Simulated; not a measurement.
# linear Pd-F chain: one bond drawn out

Wanted: the passage from contact to tunnelling in a linear Pd-F chain.

Program: an electronic-structure code. Level of theory: DFT PBE, plane waves, PAW; relaxation of a chain's period, in the first sound run; inputs show where later runs differ. Results are calculated unless marked as measured.

### 1. Starting point

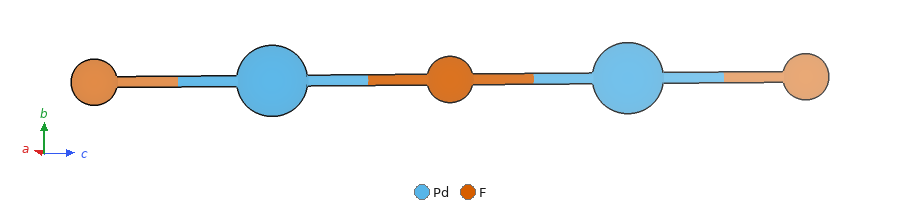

Start, viewed from the side, with the c axis across the page; palladium blue, fluorine orange. Some periodic images of atoms are drawn too.

The cell holds 2 atoms: 1 Pd and 1 F. Cell: a = 7.500 Å, b = 7.500 Å, c = 3.802 Å, α = 90.0°, β = 90.0°, γ = 90.0°. Vacuum lies along a and b. The structure's axis is c.

### 2. Relaxation of atoms and period

Band widths follow the bond lengths, so the chain is relaxed first. The atoms and the third cell vector are free; the box across stays fixed as vacuum. Moments are seeded so that a magnetic state can form if it lies lower. A Fermi-Dirac smearing is set since the result may be a metal. The pressure printed is a third of the stress's trace over the whole box, vacuum included; only the stress along the axis is relaxed.

Contents of input.yaml:

```yaml
crystal:
  lattice:
    - [7.5, 0.0, 0.0]
    - [0.0, 7.5, 0.0]
    - [0.0, 0.0, 3.8024]
  atoms:
    - { symbol: Pd, position: [0.5, 0.5, 0.0], spin: 0.6 }
    - { symbol: F, position: [0.5, 0.5, 0.5] }
magnetization:
  spin_polarized: true
kpoints:
  mp_grid: { grid: [1, 1, 22] }
scf:
  occupations: { method: fermi_dirac, width: 0.05 }
hamiltonian:
  xc: pbe
relax:
  cell: { fix: [a, b, alpha, beta, gamma] }
  max_steps: 60
```

Started as:

```sh
> dft run input.yaml --threads 4 --pin off --max-ram 8192MiB --backend cpu --events-out ev --progress --plain --runs-dir out
```

Numbers of over 12 decimals in the logs are rounded to 6 here.

Log:

```text
Engine: dft, aarch64-unknown-linux-gnu
Pseudopotentials: kind: paw
Pseudopotential: Pd, paw, valence charge 18, recommended cutoff 420 eV (normal), Pd.paw
Pseudopotential: F, paw, valence charge 7, recommended cutoff 420 eV (normal), F.paw
Functional definition: PBE
  parameter kappa = 0.804
  parameter beta = 0.066725
  exchange = pbe_x(kappa = kappa, mu = beta*pi^2/3)
  correlation = pbe_c(beta = beta)
Crystal: 2 atoms, lattice volume = 213.885 Å³
Basis set: ecut = 420 eV, 4189 PW (Γ), exchange–correlation on 108×108×54 points (8 copies of the dense FFT grid, shifted against one another)
Bands: 17, of which v1, the nominal top of the filled ones, is band 13 counted from 1 (12 counted from 0)
Symmetry: 16 space group operations
Space group: P4/mmm (ITA 123), of the structure as read, at distance tolerance 6.0e-5 Å
Magnetic group: BNS 123.339 (UNI 999), of the structure as read, at distance tolerance 6.0e-5 Å
k-points: 12 of 22
Non-local potential: Pd, projectors of the file, l = 0: 2, l = 1: 2, l = 2: 2, l = 3: 1
Non-local potential: F, projectors of the file, l = 0: 2, l = 1: 2, l = 2: 1
PAW form: soft (Blöchl's): semilocal exchange-correlation on the pseudo side does not see the compensation charge
PAW one-centre angular grid: Pd, 590 points (default); XC on 64 Gauss nodes
PAW one-centre angular grid: F, 110 points (default); XC on 64 Gauss nodes
Initial density: superposition of atomic densities (neutral atoms: chi_scale 0, normalization atom)
Starting moments: Σ|m| = 0.6 μB on 1 of 2 sites
Initial wavefunctions: pseudopotential atomic-orbital guess
Functional: x = pbe(κ = 0.804, μ = 0.219515), c = pbe(β = 0.066725)
SCF iter   1: F=—  HF=-7780.567448 eV  |F-HF|=—  |Δ(HF+E_count)|=         —  Δρ=3.33e-2 (↑3.11e-2 ↓3.33e-2)  dr2=9.21e0  dr2_m=8.69e-2  M=0.883 μB ∫|m|=0.889 μB  β_m=1.00  ethr=3.10e-3  ⟨swp⟩=5.0  Hψ=2006  notcnv=0
preconditioner: auto → LDOS  [metal: Δε(μ)=0.080 eV  Ē_g=7.629 eV  σ=0.050 eV  W_gap=0.34  n_scr=30 (ndim 8)  ℏωp=9.8 eV  f_vac=0.770  D(μ)=3.77/eV (n_scr^D=14)]
spin=Collinear: LDOS preconditioning applied to the charge; magnetization (m = ρ↑ − ρ↓) channel mixes plain (no charge-response kernel on spin).
SCF iter   2: F=—  HF=-7779.777733 eV  |F-HF|=—  |Δ(HF+E_count)|=   7.90e-1  Δρ=2.41e-2 (↑2.31e-2 ↓2.41e-2)  dr2=5.23e0  dr2_m=5.39e-3  M=0.970 μB ∫|m|=0.975 μB  β_m=1.00  ethr=3.10e-3  ⟨swp⟩=2.2  Hψ=832  notcnv=0
SCF iter   3: F=—  HF=-7778.694360 eV  |F-HF|=—  |Δ(HF+E_count)|=    1.08e0  Δρ=1.20e-2 (↑1.20e-2 ↓9.97e-3)  dr2=1.09e0  dr2_m=1.12e-2  M=0.912 μB ∫|m|=0.913 μB  β_m=0.30  ethr=3.10e-3  ⟨swp⟩=2.8  Hψ=735  notcnv=0
SCF iter   4: F=—  HF=-7778.422297 eV  |F-HF|=—  |Δ(HF+E_count)|=   2.72e-1  Δρ=6.13e-3 (↑6.13e-3 ↓6.09e-3)  dr2=9.41e-2  dr2_m=1.06e-2  M=0.968 μB ∫|m|=0.969 μB  β_m=0.30  ethr=3.10e-3  ⟨swp⟩=2.2  Hψ=826  notcnv=0
SCF iter   5: F=—  HF=-7778.454116 eV  |F-HF|=—  |Δ(HF+E_count)|=   3.18e-2  Δρ=3.31e-3 (↑3.31e-3 ↓2.76e-3)  dr2=2.37e-2  dr2_m=5.44e-3  M=0.976 μB ∫|m|=0.977 μB  β_m=1.00  ethr=3.76e-4  ⟨swp⟩=2.4  Hψ=749  notcnv=0
SCF iter   6: F=—  HF=-7778.476064 eV  |F-HF|=—  |Δ(HF+E_count)|=   2.19e-2  Δρ=7.28e-4 (↑6.64e-4 ↓7.28e-4)  dr2=1.19e-3  dr2_m=3.77e-4  M=0.984 μB ∫|m|=0.985 μB  β_m=0.30  ethr=9.49e-5  ⟨swp⟩=2.5  Hψ=684  notcnv=0
SCF iter   7: F=—  HF=-7778.478627 eV  |F-HF|=—  |Δ(HF+E_count)|=   2.56e-3  Δρ=5.02e-4 (↑4.52e-4 ↓5.02e-4)  dr2=2.18e-4  dr2_m=3.25e-4  M=0.984 μB ∫|m|=0.985 μB  β_m=0.30  ethr=4.75e-6  ⟨swp⟩=2.4  Hψ=810  notcnv=0
Mixer restart at iter 7: flushing history
spin-set hold released at iteration 7 (site moments contracting): the magnetisation degrees of freedom join the quasi-Newton model from the next iteration; the mixer history was flushed
SCF iter   8: F=—  HF=-7778.479596 eV  |F-HF|=—  |Δ(HF+E_count)|=   9.70e-4  Δρ=3.99e-4 (↑3.44e-4 ↓3.99e-4)  dr2=8.77e-5  dr2_m=2.23e-4  M=0.985 μB ∫|m|=0.987 μB  β_m=0.65  ethr=8.72e-7  ⟨swp⟩=2.0  Hψ=575  notcnv=0
SCF iter   9: F=—  HF=-7778.480753 eV  |F-HF|=—  |Δ(HF+E_count)|=   1.16e-3  Δρ=1.20e-4 (↑9.36e-5 ↓1.20e-4)  dr2=1.79e-5  dr2_m=1.74e-5  M=0.989 μB ∫|m|=0.991 μB  β_m=0.70  ethr=3.51e-7  ⟨swp⟩=2.0  Hψ=800  notcnv=0
SCF iter  10: F=—  HF=-7778.479473 eV  |F-HF|=—  |Δ(HF+E_count)|=   1.28e-3  Δρ=3.93e-5 (↑2.25e-5 ↓3.93e-5)  dr2=2.03e-6  dr2_m=1.27e-6  M=0.990 μB ∫|m|=0.992 μB  β_m=0.85  ethr=7.16e-8  ⟨swp⟩=2.0  Hψ=718  notcnv=0
SCF iter  11: F=—  HF=-7778.479476 eV  |F-HF|=—  |Δ(HF+E_count)|=   2.97e-6  Δρ=7.87e-6 (↑7.50e-6 ↓7.87e-6)  dr2=2.75e-7  dr2_m=2.70e-8  M=0.990 μB ∫|m|=0.992 μB  β_m=0.84  ethr=8.11e-9  ⟨swp⟩=2.2  Hψ=673  notcnv=0
SCF iter  12: F=—  HF=-7778.479476 eV  |F-HF|=—  |Δ(HF+E_count)|=   1.04e-7  Δρ=3.05e-6 (↑3.05e-6 ↓2.43e-6)  dr2=3.86e-8  dr2_m=3.31e-9  M=0.990 μB ∫|m|=0.992 μB  β_m=0.92  ethr=4.00e-10  ⟨swp⟩=4.0  Hψ=1178  notcnv=0
SCF iter  13: F=-7778.479476 eV  HF=-7778.479476 eV  |F-HF|=9.59e-10  |Δ(HF+E_count)|=   1.12e-7  Δρ=6.13e-7 (↑6.13e-7 ↓4.83e-7)  dr2=2.53e-9  dr2_m=3.07e-11  M=0.990 μB ∫|m|=0.992 μB  ethr=1.54e-10  ⟨swp⟩=3.2  Hψ=1116  notcnv=0
SCF 1 converged in 13 iterations: F = -7778.479476 eV  dr2 = 2.53e-9
  greatest PAW one-centre occupation: 1.000 electrons in one spin orbital (limit 2), on the Pd atom at site 0 (counted from 0), in its partial waves of l = 0
relax step   1: F+E_penalty+E_count = -7778.47947628 eV  Δ(F+E_penalty+E_count) = +0.000e0 eV  max|allowed force component| = 6.311e-30 eV/Å  Δτ_max = 0.0000 Å  P = +1.414 GPa  Ω = 213.885 Å³  fix = [a, b, alpha, beta, gamma]  reactions: a -0.058, b -0.058 GPa  (13 SCF iters, dr2 threshold 1.00e-7 eV, accepted)
Crystal: 2 atoms, lattice volume = 218.814 Å³
Basis set: ecut = 420 eV, 4253 PW (Γ), exchange–correlation on 108×108×54 points (8 copies of the dense FFT grid, shifted against one another)
Initial density: handed on by an earlier stage of this run
Starting moments: Σ|m| = 0.6 μB on 1 of 2 sites; this step starts from the density that it was given
Initial wavefunctions: those handed on with the density
iter 1 solved again at ethr=2.45e-5 eV; its pass at ethr=3.10e-3 eV (dr2=6.13e-3 eV) is discarded
SCF iter   1: F=—  HF=-7778.577971 eV  |F-HF|=—  |Δ(HF+E_count)|=         —  Δρ=1.16e-3 (↑1.16e-3 ↓9.39e-4)  dr2=5.80e-3  dr2_m=6.25e-4  M=0.990 μB ∫|m|=0.992 μB  β_m=0.30  ethr=2.45e-5  ⟨swp⟩=1.0  Hψ=2215  notcnv=0
preconditioner: auto → LDOS  [metal: Δε(μ)=0.076 eV  Ē_g=7.581 eV  σ=0.050 eV  W_gap=0.35  n_scr=30 (ndim 8)  ℏωp=9.7 eV  f_vac=0.765  D(μ)=2.34/eV (n_scr^D=8)]
[...]
SCF iter   2: F=—  HF=-7778.614583 eV  |F-HF|=—  |Δ(HF+E_count)|=   5.61e-4  Δρ=6.84e-4 (↑6.84e-4 ↓6.21e-4)  dr2=2.25e-3  dr2_m=3.30e-4  M=0.995 μB ∫|m|=0.996 μB  β_m=0.60  ethr=1.95e-5  ⟨swp⟩=1.9  Hψ=442  notcnv=0
SCF iter   3: F=—  HF=-7778.614256 eV  |F-HF|=—  |Δ(HF+E_count)|=   3.27e-4  Δρ=1.40e-4 (↑6.46e-5 ↓1.40e-4)  dr2=4.14e-5  dr2_m=1.00e-5  M=0.996 μB ∫|m|=0.997 μB  β_m=0.80  ethr=9.00e-6  ⟨swp⟩=2.8  Hψ=712  notcnv=0
SCF iter   4: F=—  HF=-7778.614286 eV  |F-HF|=—  |Δ(HF+E_count)|=   2.99e-5  Δρ=2.85e-5 (↑1.87e-5 ↓2.85e-5)  dr2=3.37e-6  dr2_m=1.61e-7  M=0.996 μB ∫|m|=0.997 μB  β_m=0.77  ethr=1.66e-7  ⟨swp⟩=2.2  Hψ=670  notcnv=0
SCF iter   5: F=—  HF=-7778.614285 eV  |F-HF|=—  |Δ(HF+E_count)|=   2.72e-7  Δρ=8.05e-6 (↑8.05e-6 ↓7.00e-6)  dr2=2.51e-7  dr2_m=2.88e-8  M=0.996 μB ∫|m|=0.997 μB  β_m=0.73  ethr=1.35e-8  ⟨swp⟩=2.2  Hψ=666  notcnv=0
iter 6 did not close the SCF: its close was put off for a magnetic moment that had not settled (scf_convergence_deferred on its scf_iter line)
SCF iter   6: F=-7778.614285 eV  HF=-7778.614285 eV  |F-HF|=2.07e-8  |Δ(HF+E_count)|=   1.03e-7  Δρ=2.13e-6 (↑2.13e-6 ↓1.73e-6)  dr2=1.81e-8  dr2_m=2.70e-9  M=0.996 μB ∫|m|=0.997 μB  β_m=0.84  ethr=8.00e-10  ⟨swp⟩=3.8  Hψ=1131  notcnv=0
SCF iter   7: F=-7778.614285 eV  HF=-7778.614285 eV  |F-HF|=9.87e-9  |Δ(HF+E_count)|=   2.25e-8  Δρ=8.47e-7 (↑8.47e-7 ↓6.60e-7)  dr2=4.35e-9  dr2_m=2.80e-10  M=0.996 μB ∫|m|=0.997 μB  ethr=7.24e-11  ⟨swp⟩=2.0  Hψ=1162  notcnv=0
SCF 3 converged in 7 iterations: F = -7778.614285 eV  dr2 = 4.35e-9
relax step   3: F+E_penalty+E_count = -7778.61428545 eV  Δ(F+E_penalty+E_count) = -3.743e-2 eV  max|allowed force component| = 8.835e-29 eV/Å  Δτ_max = 0.0000 Å  P = +0.105 GPa  Ω = 223.719 Å³  energy of the carried Pulay correction = -3.542e-3 eV  fix = [a, b, alpha, beta, gamma]  reactions: a -0.068, b -0.068 GPa  (7 SCF iters, dr2 threshold 2.00e-7 eV, accepted)
[...]
relax step   4: F+E_penalty+E_count = -7778.61587030 eV  Δ(F+E_penalty+E_count) = -1.585e-3 eV  max|allowed force component| = 3.155e-29 eV/Å  Δτ_max = 0.0000 Å  P = -0.040 GPa  Ω = 225.144 Å³  energy of the carried Pulay correction = -4.040e-3 eV  fix = [a, b, alpha, beta, gamma]  reactions: a -0.071, b -0.071 GPa  (5 SCF iters, dr2 threshold 2.00e-7 eV, accepted)
[...]
relax step   5: F+E_penalty+E_count = -7778.62267321 eV  Δ(F+E_penalty+E_count) = -6.803e-3 eV  max|allowed force component| = 5.680e-29 eV/Å  Δτ_max = 0.0000 Å  P = +0.011 GPa  Ω = 225.144 Å³  fix = [a, b, alpha, beta, gamma]  reactions: a -0.042, b -0.042 GPa  stress off target by 1.18e-1 GPa on what of the cell is left free  SCF on the basis re-selected at this cell (its energy is not comparable with the rows above)  (11 SCF iters)
[...]
relax step   6: F+E_penalty+E_count = -7778.62268929 eV  Δ(F+E_penalty+E_count) = -1.608e-5 eV  max|allowed force component| = 1.893e-29 eV/Å  Δτ_max = 0.0000 Å  P = -0.025 GPa  Ω = 225.535 Å³  energy of the carried Pulay correction = -1.390e-4 eV  fix = [a, b, alpha, beta, gamma]  reactions: a -0.042, b -0.042 GPa  (5 SCF iters, dr2 threshold 3.49e-8 eV, accepted)
iter 1 solved again at ethr=1.92e-7 eV; its pass at ethr=3.10e-3 eV (dr2=4.80e-5 eV) is discarded
SCF iter   1: F=—  HF=-7778.622886 eV  |F-HF|=—  |Δ(HF+E_count)|=         —  Δρ=7.07e-6 (↑7.07e-6 ↓6.42e-6)  dr2=4.44e-8  dr2_m=9.59e-10  M=0.997 μB ∫|m|=0.998 μB  β_m=0.30  ethr=1.92e-7  ⟨swp⟩=3.0  Hψ=3278  notcnv=0
preconditioner: auto → LDOS  [metal: Δε(μ)=0.072 eV  Ē_g=7.244 eV  σ=0.050 eV  W_gap=0.32  n_scr=30 (ndim 8)  ℏωp=9.6 eV  f_vac=0.770  D(μ)=2.73/eV (n_scr^D=8)]
spin=Collinear: LDOS preconditioning applied to the charge; magnetization (m = ρ↑ − ρ↓) channel mixes plain (no charge-response kernel on spin).
SCF iter   2: F=—  HF=-7778.622811 eV  |F-HF|=—  |Δ(HF+E_count)|=   7.57e-5  Δρ=4.86e-6 (↑4.86e-6 ↓4.37e-6)  dr2=1.53e-8  dr2_m=4.89e-10  M=0.997 μB ∫|m|=0.998 μB  β_m=0.53  ethr=1.78e-10  ⟨swp⟩=2.9  Hψ=697  notcnv=0
SCF iter   3: F=—  HF=-7778.622849 eV  |F-HF|=—  |Δ(HF+E_count)|=   3.79e-5  Δρ=1.09e-6 (↑1.09e-6 ↓1.03e-6)  dr2=1.50e-9  dr2_m=1.17e-10  M=0.997 μB ∫|m|=0.998 μB  β_m=0.65  ethr=6.14e-11  ⟨swp⟩=3.0  Hψ=803  notcnv=0
SCF iter   4: F=—  HF=-7778.622851 eV  |F-HF|=—  |Δ(HF+E_count)|=   2.70e-6  Δρ=2.35e-7 (↑2.03e-7 ↓2.35e-7)  dr2=1.97e-10  dr2_m=1.70e-11  M=0.997 μB ∫|m|=0.998 μB  β_m=0.74  ethr=6.00e-12  ⟨swp⟩=3.0  Hψ=755  notcnv=0
SCF iter   5: F=—  HF=-7778.622851 eV  |F-HF|=—  |Δ(HF+E_count)|=   3.03e-8  Δρ=9.27e-8 (↑6.73e-8 ↓9.27e-8)  dr2=6.07e-11  dr2_m=1.30e-12  M=0.997 μB ∫|m|=0.998 μB  β_m=0.83  ethr=1.00e-12  ⟨swp⟩=3.0  Hψ=672  notcnv=0
SCF iter   6: F=-7778.622851 eV  HF=-7778.622851 eV  |F-HF|=1.05e-9  |Δ(HF+E_count)|=   3.40e-9  Δρ=4.89e-8 (↑4.89e-8 ↓4.15e-8)  dr2=1.87e-11  dr2_m=9.28e-14  M=0.997 μB ∫|m|=0.998 μB  ethr=1.00e-12  ⟨swp⟩=7.3  Hψ=2108  notcnv=0
SCF 7 converged in 6 iterations: F = -7778.622851 eV  dr2 = 1.87e-11
relax step   7: F+E_penalty+E_count = -7778.62285128 eV  Δ(F+E_penalty+E_count) = -1.620e-4 eV  max|allowed force component| = 1.262e-29 eV/Å  Δτ_max = 0.0000 Å  P = -0.025 GPa  Ω = 225.535 Å³  fix = [a, b, alpha, beta, gamma]  reactions: a -0.042, b -0.042 GPa  stress off target by 1.01e-2 GPa on what of the cell is left free  SCF on the basis re-selected at this cell (its energy is not comparable with the rows above)  (6 SCF iters)
basis re-selected at this cell: Δ(F+E_penalty+E_count) = -1.620e-4 eV, ΔP = +0.000 GPa vs the last step (what re-selecting the basis moved, of the pressure what is left beyond the Pulay correction that the steps carried, after the strain that the cell walked since its last selection, with what the two solves' SCF thresholds leave and, on support functions, any second-order correction that the steps lacked; it is no m [...]
SCF converged after 6 iterations
Magnetization: 0.9968 μB (12.9984 up, 12.0016 down)
Absolute magnetization: 0.9980 μB (∫|ρ↑−ρ↓|, with the PAW one-centre terms)
Spin contamination: 0.0012 ħ² per cell (⟨S²⟩ above its minimum at these occupations)
Per-site moments (μB) at R_I (Å): [(0.575281, 0.826961), (0.118052, 0.826961)]
Free energy (F): -7778.622851 eV
Harris-Foulkes:  -7778.622851 eV  (|F-HF|=1.05e-9)
Internal energy: -7778.600385 eV  (E = F + TS)
E sigma→0 (E₀):  -7778.611618 eV
Entropy (-TS):   -0.022466 eV (-11.233 meV/atom)
Fermi energy:    -3.255471 eV
--- Per-component energies (eV) ---
  E_band       = -624.495972
  E_kinetic    = 717.590590
  E_local      = -7174.577755  (includes V_loc(G=0)·N_el)
  E_nonlocal   = 295.332807
  E_hartree    = 3121.383493
  E_xc         = -244.072348
  E_vxc        = -307.708270  (∫ρ·V_xc dr)
  E_paw        = -3952.699534  (= ΣΔE_a)
  E_vpaw       = -397.902511  (= ΣTr[D̂ρ^β])
  E_aug_tail   = 0.002294  (compensation charges beyond the density's cutoff)
  E_ewald      = -541.559933
  E_smearing   = -0.022466  (= −TS)
  E_closure    = 0.000000  (closes the sum)
  Σ components = -7778.622851   (vs F -7778.622851, Δ=0.00e0)
--- Forces (eV/Å), atoms counted from 1 ---
  atom   1  Pd     0.00000000     0.00000000     0.00000000
  atom   2  F      0.00000000     0.00000000     0.00000000
  max |Σ_I F_I| component: 1.77e-28 eV/Å
--- Stress (GPa, compression-positive) ---
       -0.041975       0.000000       0.000000
        0.000000      -0.041975       0.000000
        0.000000       0.000000       0.010121
  P = ⅓ Tr σ = -0.0246 GPa (-0.246 kbar)
--- Relaxed structure (5 steps of the walk, 5 accepted, 2 SCFs on fresh bases) ---
  F+E_penalty+E_count = -7778.62285128 eV   max|allowed force component| = 1.262e-29 eV/Å   (the final SCF, on the basis selected at the relaxed cell)
  cell:  # Å, volume = 225.5347 Å³
    - [7.5, 0.0, 0.0]
    - [0.0, 7.5, 0.0]
    - [0.0, 0.0, 4.009507]
  atoms:
    - { symbol: Pd, position: [0.5, 0.5, 0.0] }
    - { symbol: F, position: [0.5, 0.5, 0.5] }
```

The job ended after 9 s (4 threads of Arm Neoverse V2, shared host; peak memory 0.5 GiB; 33 s of CPU time).

Relaxation path:

```
step  energy less that of the first step (eV)  largest force component (eV/Å)  pressure (GPa)  volume (Å³)
   1                                   0.0000                          0.0000            1.41       213.88
   2                                  -0.0974                          0.0000            0.68       218.81
   3                                  -0.1348                          0.0000            0.11       223.72
   4                                  -0.1364                          0.0000           -0.04       225.14
  5*                                  -0.1432                          0.0000            0.01       225.14
   6                                  -0.1432                          0.0000           -0.02       225.53
  7*                                  -0.1434                          0.0000           -0.02       225.53
```

Relaxation steps marked * repeat the geometry before them on a plane-wave basis chosen anew for their cell, so energy and pressure can jump there.

The run keeps the 16 symmetry operations that it works with, so distortions that break them were not tested.

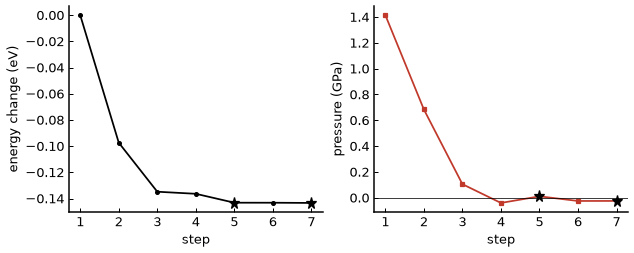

Energy and pressure along the relaxation. Stars mark steps on a basis chosen anew.

```
cell as run  before  after  change
      c (Å)   3.802  4.010  +5.4 %
```

The relaxed structure:

```
Pd F
1.0
     7.50000    0.00000    0.00000
     0.00000    7.50000    0.00000
     0.00000    0.00000    4.00951
Pd F
1 1
Direct
  0.50000 0.50000 0.00000
  0.50000 0.50000 0.50000
```

Numbers from this step:

* energy at zero smearing: -7778.6116 eV
* total moment: 0.9968 μB
* absolute moment: 0.9980 μB
* cell length along the wire: 4.010 Å

Site moment by atom:

```
atom  site moment (μB)
 Pd1             0.575
  F2             0.118
```

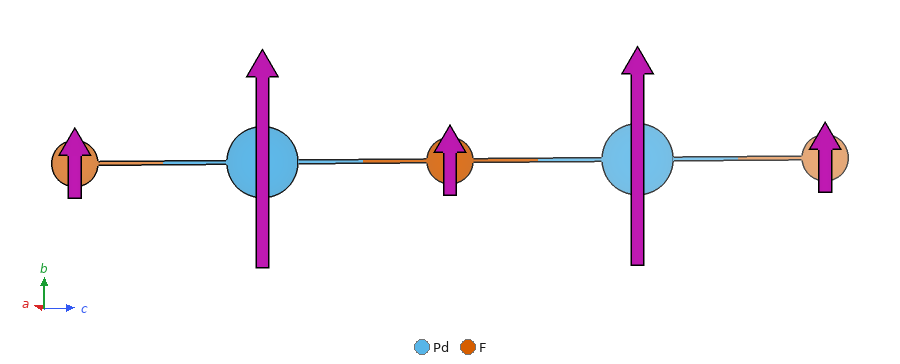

Site moment as arrows, the longest 0.575 μB. Up and down stand for the sign. Arrows give size and sign along the axis of quantisation, drawn up and down the page. Each arrow also spans its atom, so small moments look longer than they are. Some periodic images of atoms are drawn too.

The cell's length comes to 4.010 Å with an absolute moment of 1.00 μB a cell.

[end of part 1 of 5]

[Logs are printed without paths, hosts, clocks, repeated set-up lines and the standing remarks that a program may print on its own settings, such as how far it seeks lower states.]

[Hosts, paths, dates, database ids (printed as entryN), source tags and the programs' standing remarks are cut or masked in the printed files.]
